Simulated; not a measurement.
**C2H3AlF2 (SMILES FC=[C](F)[AlH2]): density, localisation and related maps**

```xyz
8

F    -1.7193    0.6230   -0.2061
C    -0.7932    0.8158    0.7459
C     0.4492    0.2609    0.7231
F     0.7774   -0.5426   -0.3323
Al    1.7439    0.6032    2.1648
H    -1.1274    1.4733    1.5662
H     3.1957   -0.0558    2.1058
H     1.2384    1.5558    3.3455
```

All numbers below come from RKS revPBE-D4/def2-SVP.

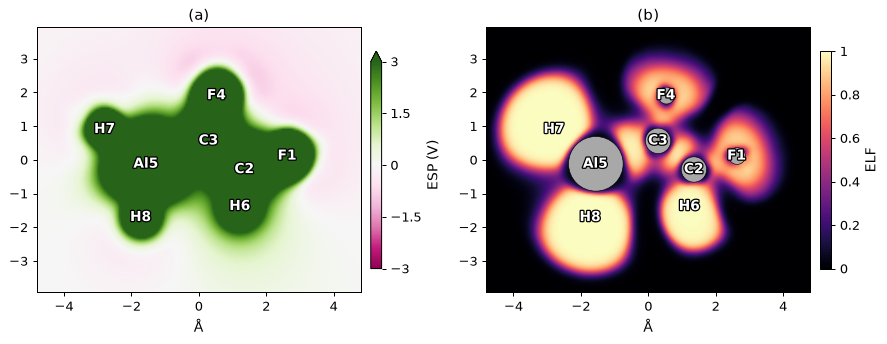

Figure 1. (a) molecular electrostatic potential; (b) electron localisation function on the molecular plane. Grey discs cover the atomic cores in the ELF map.

Read the bonding off the picture.

Answer.
- The plane passes through F, C, Al and H nuclei.
- C–F (1.34 Å): the ELF peaks at about 0.85 between the atoms (a polar covalent bond).
- C–C (1.36 Å): the ELF peaks at about 0.95 between the atoms; a covalent bond.
- C–Al (1.97 Å): the ELF peaks at about 0.95 between the atoms: a shared but strongly polarised pair.
- C–H (1.10 Å): the ELF climbs to about 1 towards the hydrogen, as it does in any bond to H; a covalent bond by its length.
- Al–H (1.60 Å): the ELF climbs to about 1 towards the hydrogen.
- The ELF also peaks beside F1 and F4, away from the bonds: lone-pair regions.
- In this plane, outside the dense part of the molecule, the potential is most negative (−0.8 V) near F4.

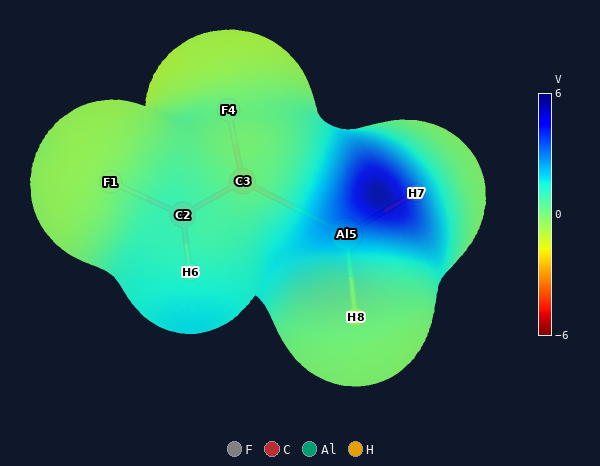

Figure 2. The molecular electrostatic potential painted on the density surface at 0.004 e/bohr³, seen at a tilt; the colour scale runs from red (negative) to blue (positive).

Describe the electrostatic potential map.

Answer. The most negative region (about −0.8 V, or −18 kcal/mol for a unit charge) lies over F4, the most positive (about +5.2 V, or +120 kcal/mol for a unit charge) over Al5.

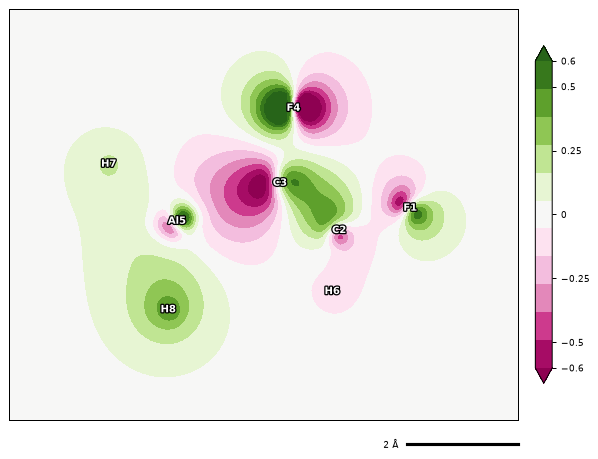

Figure 3. The HOMO−1 on the molecular plane (values in Å⁻³ᐟ²; the overall sign is arbitrary).

Describe this orbital and give its energy.

Answer. It lies mainly on F4 (about 30 %), C3 (about 30 %), Al5 (about 20 %), H8 (about 10 %) and C2 (about 5 %); it is symmetric in the molecular plane (an in-plane orbital: σ, lone-pair or in-plane π type). Its energy is −7.17 eV.

The revPBE-D4/def2-SVP relaxation behind this (8 atoms in its input) took 14 s of wall time on one thread of Intel Xeon Platinum 8375C (Ice Lake), with a peak memory of 0.14 GiB. The command was `dft run input.yaml --threads 1 --pin off --max-ram 2048MiB --backend cpu --events-out ev --progress --plain --runs-dir out`. The host was shared, and the program was a development build.
